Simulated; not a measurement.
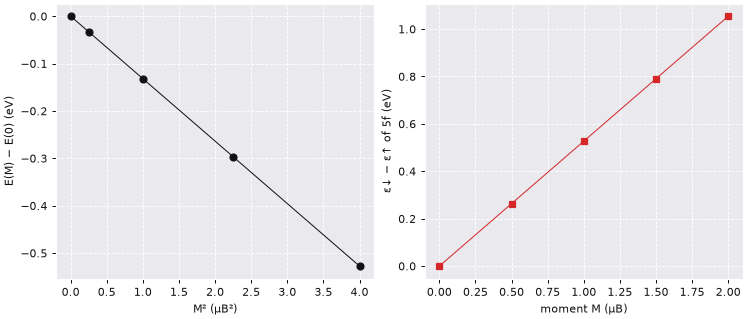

For Pa²⁺ in [Rn] 5f2 6d1, the spin moment of the 5f shell is fixed at a series of values. Computed with the in-house radial solver: scalar-relativistic Kohn-Sham, PBE, spin-polarised, spherical densities, finite nucleus. The plot shows the energy and the exchange splitting.

> What is the spin-polarisation energy, and which exchange integral follows?

The energy falls with the moment, to −0.527 eV at M = 2 μB, the largest moment run, in line with Hund's first rule (at fractional spins the functional's fractional-spin error adds to the fall). A fit E = −I M²/4 gives an exchange integral I of about 0.53 eV, and the exchange splitting grows nearly in proportion to M, to 1.05 eV (0.53 eV per μB).

Run times: 5 timed runs behind this took 0.36 to 0.37 s of wall time each (median 0.36 s), on one thread (processor not recorded).
